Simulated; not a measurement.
# CaS (model cell, started as zinc blende): phonons and vibrational spectra, part 2 of 3

How does CaS (model cell, started as zinc blende) vibrate, and is this structure a minimum?

DFT PBEsol, scalar-relativistic, plane waves, PAW; PAW set soft_1.

So far. Step 3 (Relaxing to small forces for the phonons): The forces vanish by symmetry and the pressure is 0.003 GPa, within the tolerances set. The cell now holds 30.19 Å³/atom. The relaxed cell has a = 6.228 Å (conventional setting).

The structure was built from a prototype and need not be the compound's stable phase.

**4. Linear response at the zone centre**

The zone centre comes first: it holds the modes that light can see, as far as symmetry allows. The response to a homogeneous field gives the Born charges and the dielectric tensor, and its change with displacement the Raman tensors.

The input, input.yaml:

```yaml
crystal:
  lattice:
    - [0.0, 3.1139274363, 3.1139274363]
    - [3.1139274363, 0.0, 3.1139274363]
    - [3.1139274363, 3.1139274363, 0.0]
  atoms:
    - { symbol: Ca, position: [0.0, 0.0, 0.0] }
    - { symbol: S, position: [0.25, 0.25, 0.25] }
kpoints:
  mp_grid: { grid: [8, 8, 8] }
hamiltonian:
  xc: pbesol
  pseudopotentials: { kind: paw, paw: { folder: soft_1 }, xc_functional: pbe }
scf:
  occupations: { method: fixed }
output:
  eigenvalues: true
phonons:
  method: dfpt
  dielectric: true
  rigid_motions: translations
  raman: true
```

Command:

```console
$ dft run input.yaml --threads 4 --pin off --max-ram 10240MiB --backend cpu --events-out ev --progress --plain --runs-dir out
```

Numbers of over 12 decimals in the logs are rounded to 6 here.

Output:

```text
[...]
Crystal: 2 atoms, lattice volume = 60.389 Å³
Basis set: ecut = 420 eV, 1243 PW (Γ), exchange–correlation on 60×60×60 points (8 copies of the dense FFT grid, shifted against one another)
Bands: 12, of which v1, the nominal top of the filled ones, is band 8 counted from 1 (7 counted from 0)
Symmetry: 24 space group operations
k-points: 95 of 512 (irreducible under 4 space group operations, time reversal used)
[...]
SCF iter   1: F=—  HF=-2682.865657 eV  |F-HF|=—  |Δ(HF+E_count)|=         —  Δρ=3.49e-2  dr2=1.21e0  ethr=3.10e-3  ⟨swp⟩=4.8  Hψ=6597  notcnv=0  defer=133
[...]
SCF iter   9: F=-2682.400828 eV  HF=-2682.400828 eV  |F-HF|=0.00e0  |Δ(HF+E_count)|=  2.18e-11  Δρ=4.89e-8  dr2=9.01e-13  ethr=1.00e-12  ⟨swp⟩=9.6  Hψ=8272  notcnv=0
SCF 1 converged in 9 iterations: F = -2682.400828 eV  dr2 = 9.01e-13
[...]
DFPT response loops at Γ: preconditioner auto → none (the input reference at scf.mixing.eps_inf says where Resta's filter doesn't serve); β = 0.50; Broyden in place of MSR1
── the response to a field inside a basis, on 8×8×8 k-points: an SCF that follows is theirs, and a resumed run solves both again ──
Bands: 9, of which v1, the nominal top of the filled ones, is band 8 counted from 1 (7 counted from 0)
k-points: 60 of 512 (irreducible under 6 space group operations, time reversal used)
[...]
Eigensolver: Dense (60 Hₖ)
SCF iter   1: F=—  HF=-2682.399483 eV  |F-HF|=—  |Δ(HF+E_count)|=         —  Δρ=5.62e-5  dr2=2.31e-7  ethr=1.00e-1
[...]
SCF iter   4: F=-2682.399485 eV  HF=-2682.399485 eV  |F-HF|=2.27e-11  |Δ(HF+E_count)|=   1.05e-9  Δρ=4.34e-7  dr2=3.80e-11  ethr=2.15e-11
SCF 1 converged in 4 iterations: F = -2682.399485 eV  dr2 = 3.80e-11
[...]
SCF converged after 9 iterations
Free energy (F): -2682.400828 eV
[...]
Internal energy: -2682.400828 eV  (E = F + TS)
E sigma→0 (E₀):  -2682.400828 eV
Fermi energy:    2.552750 eV
[...]
--- Band table (eV; the first three rows and the last of 95) ---
  k-point 0: bands = [... 4 lower, -7.4057, 2.3847, 2.3847, 2.3847, 6.1419, 8.4056, 8.4056, 10.5535]
  k-point 1: bands = [... 4 lower, -7.3547, 2.1492, 2.4051, 2.4051, 6.6059, 8.3052, 8.3052, 10.3267]
  k-point 2: bands = [... 4 lower, -7.2311, 1.7345, 2.4501, 2.4501, 7.5113, 8.2183, 8.2183, 9.8425]
  k-point 94: bands = [... 4 lower, -6.9437, 1.8088, 1.9042, 2.4970, 6.4936, 7.8530, 9.1026, 9.4676]
--- Phonons (Γ-DFPT): 2 representative perturbations + reference, on 95 of 512 k-points (Σ response iterations 6) ---
  k mesh reduced under 4 symmetry operations, with k and −k counted as one. Each operation leaves every solved perturbation unchanged. A smaller set is not considered because the run solves the response to a homogeneous field
  ASR residual: 9.442e-5 → 0.000e0 eV/Å²; symmetrization residual: 6.050e-8 eV/Å²
  ASR residual per site (eV/Å²): 4.01e-5 9.44e-5
  Γ frequencies (cm⁻¹): 0.00 0.00 0.00 263.95 263.95 263.95
  ε∞ (high-frequency dielectric tensor):
        3.706766     0.000000     0.000000
       -0.000000     3.706766     0.000000
        0.000000    -0.000000     3.706766
  ε⁰ (static dielectric tensor: ions relaxed, cell fixed):
        6.293126     0.000000    -0.000000
       -0.000000     6.293126     0.000000
       -0.000000    -0.000000     6.293126
  ε⁰ − ε∞ (ionic part):
        2.586360    -0.000000    -0.000000
       -0.000000     2.586360     0.000000
       -0.000000     0.000000     2.586360
  softest optical mode at Γ: 263.95 cm⁻¹; the repairs (sum rule, projections) moved no ω² at Γ by more than (0.90 cm⁻¹)²
  Born effective charges Z* (e; rows j = field, columns β = displacement):
    site 0:
         1.98467    0.00000    0.00000
        -0.00000    1.98467   -0.00000
        -0.00000   -0.00000    1.98467
    site 1:
        -1.98467   -0.00000   -0.00000
         0.00000   -1.98467    0.00000
         0.00000    0.00000   -1.98467
  Z* charge neutrality: 5.481e-6 e pre-enforcement
  k-mesh period / interband length: 35.2 Å / 1.54 Å = 22.93 at k = (0.0000, 0.0000, 0.0000), direct gap 3.757 eV — 14 or more, which is no proof of convergence
  Raman tensors (in the event stream and the table raman_tensors.tsv): an entry may err by 2.6e-3 Å², one of the second-order susceptibility by 2.1e-2 pm/V (basis, points and sum rule); their sum over the sites missed zero by 4.548e-5 Å² ahead of its enforcement
  optical modes at Γ without the LO–TO term, one row a degenerate level:
      ω (cm⁻¹)  modes    IR ((D/Å)²/amu)  static Raman (Å⁴/amu)  depolarisation
        263.95      3            15.3058                 9.0889           0.750
  optical modes at Γ + LO–TO along q̂ = [1.0000, 0.0000, 0.0000]:
      ω (cm⁻¹)  modes    IR ((D/Å)²/amu)  static Raman (Å⁴/amu)  depolarisation
        263.95      2            10.2039                 6.0593           0.750
        343.92      1             5.1019                 0.2126           0.750
  optical modes at Γ + LO–TO along q̂ = [0.0000, 1.0000, 0.0000]:
      ω (cm⁻¹)  modes    IR ((D/Å)²/amu)  static Raman (Å⁴/amu)  depolarisation
        263.95      2            10.2039                 6.0593           0.750
        343.92      1             5.1019                 0.2126           0.750
  optical modes at Γ + LO–TO along q̂ = [0.0000, 0.0000, 1.0000]:
      ω (cm⁻¹)  modes    IR ((D/Å)²/amu)  static Raman (Å⁴/amu)  depolarisation
        263.95      2            10.2039                 6.0593           0.750
        343.92      1             5.1019                 0.2126           0.750
```

The job ended after 46 s (4 threads of Arm Neoverse V2, shared host; peak memory 0.7 GiB; 3 min of CPU time).

Reading the cycles: dr2 is the Hartree energy of the density residual (eV), the measure of convergence; HF is the Harris–Foulkes estimate of the energy, which meets the free energy F at convergence.

This step gave:

```yaml
sum_rule_residual_before_enforcement: 9.44e-5 eV/Å²
miss_of_the_charge_sum_rule: 5.48e-6 e
point_group: -43m
highest_optical_mode_at_the_zone_centre_no_lo_to_term: 263.9 cm⁻¹
lowest_optical_zone_centre_mode: 263.9 cm⁻¹
mean_high_frequency_dielectric_constant: 3.707
largest_born_charge_third_of_the_trace: 1.985 e
mean_static_dielectric_constant: 6.293
top_of_the_zone_centre_spectrum_with_the_field: 343.9 cm⁻¹
```

Without the LO-TO term. Patterns of degenerate modes are one choice out of their space. The modes at Γ (shares of kinetic energy by element, %):

| mode | frequency (cm⁻¹) | symmetry | Ca % | S % |
| --- | --- | --- | --- | --- |
| 1 | 0.0 | acoustic | 56 | 44 |
| 2 | 0.0 | acoustic | 56 | 44 |
| 3 | 0.0 | acoustic | 56 | 44 |
| 4 | 263.9 | T2 | 44 | 56 |
| 5 | 263.9 | T2 | 44 | 56 |
| 6 | 263.9 | T2 | 44 | 56 |

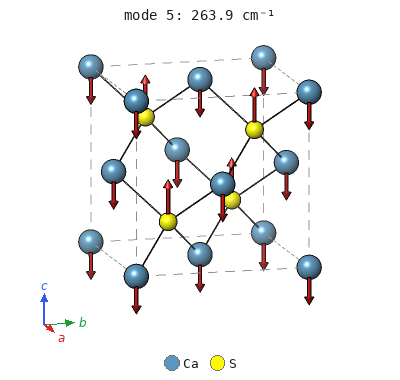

Displacement patterns of mode 5 at Γ; arrows are exaggerated. Bonds to atoms that aren't drawn are left out. Some periodic images of atoms are drawn too.

Optical modes at the zone centre, without and with the macroscopic field of the longitudinal modes; each column is sorted by frequency, so a row need not hold one and the same mode. Modes with and without the field, by row:

| rank among optical modes | no field (cm⁻¹) | q along (1, 0, 0) (cm⁻¹) |
| --- | --- | --- |
| 1 | 263.9 | 263.9 |
| 2 | 263.9 | 263.9 |
| 3 | 263.9 | 343.9 |

Born charge (rows field, columns displacement) (e), principal values of the symmetric part by kind of site:

| atom | atoms with these values | low | middle | high | mean |
| --- | --- | --- | --- | --- | --- |
| Ca1 | 1 | 1.98 | 1.98 | 1.98 | 1.98 |
| S2 | 1 | -1.98 | -1.98 | -1.98 | -1.98 |

In full for S2:

```
-1.98  0.00  0.00
 0.00 -1.98  0.00
 0.00  0.00 -1.98
```

High-frequency dielectric tensor:

```
3.71 0.00 0.00
0.00 3.71 0.00
0.00 0.00 3.71
```

Static dielectric tensor (ions relaxed, fixed cell):

```
6.29 0.00 0.00
0.00 6.29 0.00
0.00 0.00 6.29
```

Transverse modes. Lines of the infrared spectrum (strongest = 100):

| position (cm⁻¹) | label | relative intensity |
| --- | --- | --- |
| 264 | T2 | 100 |

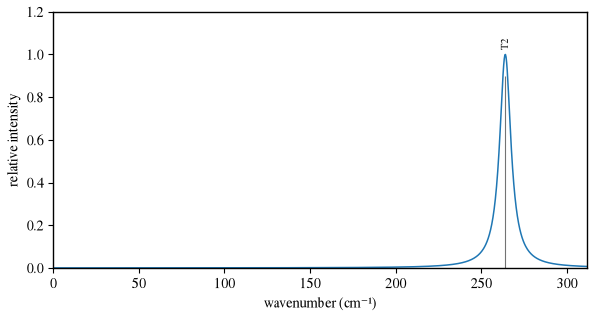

The infrared spectrum, broadened with Lorentzians of width 8 cm⁻¹; bars mark the lines.

Activity x (w_L - w)^4 (n + 1)/w, 532 nm, 300 K; modes without the macroscopic field alone. Raman lines, with heights relative to the strongest:

| position (cm⁻¹) | label | relative intensity |
| --- | --- | --- |
| 264 | T2 | 100 |

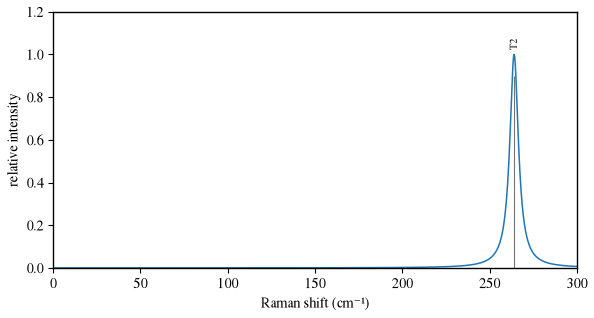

The Raman spectrum, broadened with Lorentzians of width 6 cm⁻¹; bars mark the lines.

Static second-order susceptibility (pm/V), twice the coefficient d of second-harmonic generation. Second order susceptibility, by row:

| field along | xx | yy | zz | yz | xz | xy |
| --- | --- | --- | --- | --- | --- | --- |
| x | 0 | 0 | 0 | 13.15 | 0 | 0 |
| y | 0 | 0 | 0 | 0 | 13.15 | 0 |
| z | 0 | 0 | 0 | 0 | 0 | 13.15 |

Before it was imposed, the acoustic sum rule was missed by 9.4e-5 eV/Å² and the charge sum rule by 5.5e-6 e. Small misses are needed for a sound result but don't prove that mesh and cutoff are converged. The lowest optical mode is real, 264 cm⁻¹.

**5. Phonons on a q mesh**

Stability and thermal properties need the whole zone. Linear response on a 4×4×4 q mesh gives force constants as far as a supercell of that size would, and the tensors from the zone-centre run are typed in so that the long-range dipole term is interpolated apart.

input.yaml, the sections that differ from step 4:

```yaml
phonons:
  method: dfpt
  qmesh: [4, 4, 4]
  temperatures: { t_max: 1000, t_step: 50 }
  qpath:
    path:
      - [[0.0, 0.0, 0.0], [-0.5, -0.5, 0.0], [-0.375, -0.375, 0.25]]
      - [[-0.375, 0.0, 0.375], [0.0, 0.0, 0.0], [0.0, 0.0, 0.5], [-0.5, -0.25, 0.25], [-0.5, -0.5, 0.0]]
    npoints: 10
  non_analytic_term:
    high_frequency_dielectric_tensor: [[3.7068, 0.0, 0.0], [0.0, 3.7068, 0.0], [0.0, 0.0, 3.7068]]
    born_effective_charges:
      - { species: Ca, tensor: [[1.9847, 0.0, 0.0], [0.0, 1.9847, 0.0], [0.0, 0.0, 1.9847]] }
      - { species: S, tensor: [[-1.9847, 0.0, 0.0], [0.0, -1.9847, 0.0], [0.0, 0.0, -1.9847]] }
    source: "zone-centre run at this cell"
# crystal, kpoints, hamiltonian, scf, output: as in step 4
```

Output:

```text
Warning: phonons: the dynamical matrix that this run interpolates holds no multipole term above the dipole-dipole one, and a site of this crystal is no centre of inversion, so its interpolated transverse optical and acoustic branches and sound speeds can stay off near Gamma, and the density of states and the thermodynamics with them. What a run solves at a wave vector of phonons.qpoints, Gamma apart, where the deck admits one, is free of this, and under fd what a larger phonons.supercell samples
[...]
Crystal: 2 atoms, lattice volume = 60.389 Å³
Basis set: ecut = 420 eV, 1243 PW (Γ), exchange–correlation on 60×60×60 points (8 copies of the dense FFT grid, shifted against one another)
Bands: 12, of which v1, the nominal top of the filled ones, is band 8 counted from 1 (7 counted from 0)
Symmetry: 24 space group operations
k-points: 29 of 512 (time reversal used)
[...]
SCF iter   1: F=—  HF=-2682.865712 eV  |F-HF|=—  |Δ(HF+E_count)|=         —  Δρ=3.49e-2  dr2=1.21e0  ethr=3.10e-3  ⟨swp⟩=4.7  Hψ=2010  notcnv=0  defer=40
[...]
SCF iter   9: F=-2682.400828 eV  HF=-2682.400828 eV  |F-HF|=9.09e-13  |Δ(HF+E_count)|=  1.73e-11  Δρ=5.07e-8  dr2=9.67e-13  ethr=1.00e-12  ⟨swp⟩=9.5  Hψ=2488  notcnv=0
SCF 1 converged in 9 iterations: F = -2682.400828 eV  dr2 = 9.67e-13
[...]
NSCF: frozen V_eff on 29 k-points
[...]
DFPT response loops at q = (0, 0, 0) (fractional): preconditioner auto → none (the input reference at scf.mixing.eps_inf says where Resta's filter doesn't serve); β = 0.50; Broyden in place of MSR1
[...]
SCF converged after 9 iterations
Free energy (F): -2682.400828 eV
[...]
Internal energy: -2682.400828 eV  (E = F + TS)
E sigma→0 (E₀):  -2682.400828 eV
Fermi energy:    2.552750 eV
[...]
--- Band table (eV; the first three rows and the last of 29) ---
  k-point 0: bands = [... 4 lower, -7.4057, 2.3847, 2.3847, 2.3847, 6.1419, 8.4056, 8.4056, 10.5535]
  k-point 1: bands = [... 4 lower, -7.3547, 2.1492, 2.4051, 2.4051, 6.6059, 8.3052, 8.3052, 10.3267]
  k-point 2: bands = [... 4 lower, -7.2311, 1.7345, 2.4501, 2.4501, 7.5113, 8.2183, 8.2183, 9.8425]
  k-point 28: bands = [... 4 lower, -6.9437, 1.8088, 1.9042, 2.4970, 6.4936, 7.8530, 9.1026, 9.4676]
--- Phonons (Γ-DFPT): 2 representative perturbations + reference (Σ response iterations 6) ---
  ASR residual: 9.653e-5 → 0.000e0 eV/Å²; symmetrization residual: 2.616e-7 eV/Å²
  ASR residual per site (eV/Å²): 4.53e-5 9.65e-5
  Γ frequencies (cm⁻¹): 0.00 0.00 0.00 263.95 263.95 263.95
--- Phonons (arbitrary-q DFPT): 8 irreducible q on the 4×4×4 mesh ---
  q = [0.0000, 0.0000, 0.0000] (star 1, of the zone-centre solve; hermiticity 1.15e-7, symmetrization 6.58e-14): -0.00 -0.00 -0.00 263.95 263.95 263.95
  q = [0.0000, 0.0000, 0.2500] (star 8, 2 solved perturbations on 288 of 512 k-point pairs; hermiticity 3.53e-7, symmetrization 5.25e-14): 35.37 35.37 125.41 262.18 262.18 319.44
[...]
q = [0.0000, 0.2500, 0.2500] (star 6, 4 solved perturbations in 528 linear systems a pass and spin channel, the states on 164 of 512 k-point pairs; hermiticity 2.30e-7, symmetrization 1.35e-13): 61.39 61.39 126.68 260.66 260.66 319.34
[...]
sum rule: each row above includes the acoustic sum rule's correction from the zone centre's row sums; it moved no ω² by more than (0.90 cm⁻¹)²
  mesh force constants: q→R imaginary residual 1.81e-18; ASR residual 9.653e-5 → 0.000e0 eV/Å²; symmetrization residual 2.665e-15 eV/Å²
  interpolated dispersion: 63 rows × 6 modes
  density of states and harmonic sums: on the 20×20×20 q-mesh, interpolated from the force constants of a 4×4×4 supercell (with the dipole–dipole term of supplied tensors)
  largest difference from the sums on the solved wave vectors: F 1.05e-2 eV, S 1.45e-5 and C_V 4.00e-6 eV/K
  zero-point energy: 0.070477 eV/cell   skipped modes (ω ≤ 0): 3   left out of the sums: 6.25e-5 of the cell's modes: C_V's classical limit lies that fraction below 3 k_B per atom; for a crystal, a wire or a layer, F and S can be off by more, and a phonons.interpolated_qmesh denser along its periods is the remedy for the sampling
```

The job ended after 71 s (4 threads; peak memory 1 GiB; 4.6 min of CPU time).

This step gave:

| Property | Result |
| --- | --- |
| sum-rule residual before enforcement | 9.65e-5 eV/Å² |
| lowest frequency on the path | 0 cm⁻¹ |
| highest frequency on the path or at a solved wavevector | 343.9 cm⁻¹ |
| mean frequency | 189.5 cm⁻¹ |
| Debye temperature (second moment) | 388 K |
| logarithmic mean frequency | 161.5 cm⁻¹ |
| lowest mode on the q mesh (acoustic modes at Γ apart) | 35.37 cm⁻¹ |
| zero-point energy per atom | 35.24 meV |
| heat capacity at 300 K | 23.00 J/(mol atoms K) |
| vibrational entropy at 300 K | 32.33 J/(mol atoms K) |

Frequencies (cm⁻¹) solved at each irreducible wavevector; negative means imaginary. Frequencies by wavevector, by row:

| q in reciprocal lattice units | star | mode 1 | mode 2 | mode 3 | mode 4 | mode 5 | mode 6 |
| --- | --- | --- | --- | --- | --- | --- | --- |
| 0 0 0 | 1 | 0 | 0 | 0 | 263.9 | 263.9 | 263.9 |
| 0 0 0.25 | 8 | 35.4 | 35.4 | 125.4 | 262.2 | 262.2 | 319.4 |
| 0 0 -0.5 | 4 | 50.2 | 50.2 | 219.1 | 260.5 | 260.5 | 262.7 |
| 0 0.25 0.25 | 6 | 61.4 | 61.4 | 126.7 | 260.7 | 260.7 | 319.3 |
| 0 0.25 -0.5 | 24 | 73.7 | 110.1 | 196.1 | 258.2 | 258.4 | 270.5 |
| 0 0.25 -0.25 | 12 | 54.5 | 112.5 | 168.9 | 259.6 | 262.8 | 283.3 |
| 0 -0.5 -0.5 | 3 | 90.2 | 90.2 | 241.4 | 244.7 | 256.1 | 256.1 |
| 0.25 -0.5 -0.25 | 6 | 112 | 122.1 | 218.8 | 233.2 | 258.1 | 261.2 |

Interpolated from a 4×4×4 q mesh, with the LO-TO term (at Γ the limit along the path; where Γ stands inside the path, tables give the limit on arrival). The phonon branches at the labelled points (cm⁻¹):

| point | branch 1 | branch 2 | branch 3 | branch 4 | branch 5 | branch 6 |
| --- | --- | --- | --- | --- | --- | --- |
| Γ | 0 | 0 | 0 | 264 | 264 | 344 |
| X | 90 | 90 | 241 | 245 | 256 | 256 |
| U | 78 | 130 | 219 | 242 | 258 | 262 |
| jump to K | 78 | 130 | 219 | 242 | 258 | 262 |
| Γ | 0 | 0 | 0 | 264 | 264 | 344 |
| L | 50 | 50 | 219 | 260 | 260 | 263 |
| W | 112 | 122 | 219 | 233 | 258 | 261 |
| X | 90 | 90 | 241 | 245 | 256 | 256 |

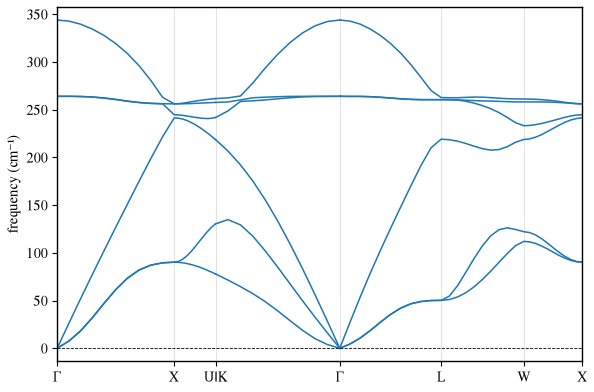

Phonon branches along the path.

The phonon density of states has structure finer than the step of the table below, so its rows give means over 25 cm⁻¹, whole bins alone (the curve runs from 2.5 to 342 cm⁻¹). Peaks (cm⁻¹: height): 87.5: 0.0301, 262.5: 0.228.

Tetrahedra on a 20×20×20 mesh, mean over bins of 5 cm-1. Interpolated from a 4×4×4 q mesh. The phonon density of states by wavenumber; means over each step:

| wavenumber (cm⁻¹) | phonon density of states (1/cm⁻¹/cell) |
| --- | --- |
| 25 | 0.00447 |
| 50 | 0.0182 |
| 75 | 0.0276 |
| 100 | 0.0214 |
| 125 | 0.0141 |
| 150 | 0.00481 |
| 175 | 0.00776 |
| 200 | 0.0163 |
| 225 | 0.00532 |
| 250 | 0.0695 |
| 275 | 0.0360 |
| 300 | 0.00859 |
| 325 | 0.00515 |

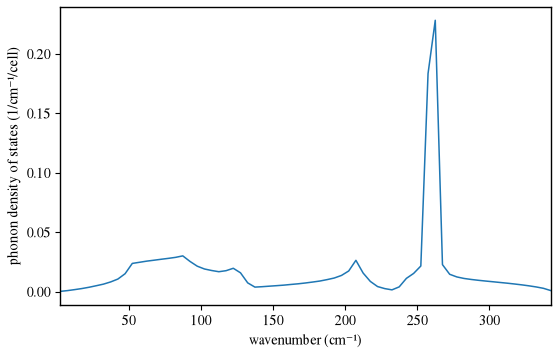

Phonon density of states, plotted against wavenumber.

(Part 2 of 3 ends here.)

[Logs are printed without paths, hosts, clocks, repeated set-up lines and the standing remarks that a program may print on its own settings, such as how far it seeks lower states.]

[Hosts, paths, dates, database ids (printed as entryN), source tags and the programs' standing remarks are cut or masked in the printed files.]
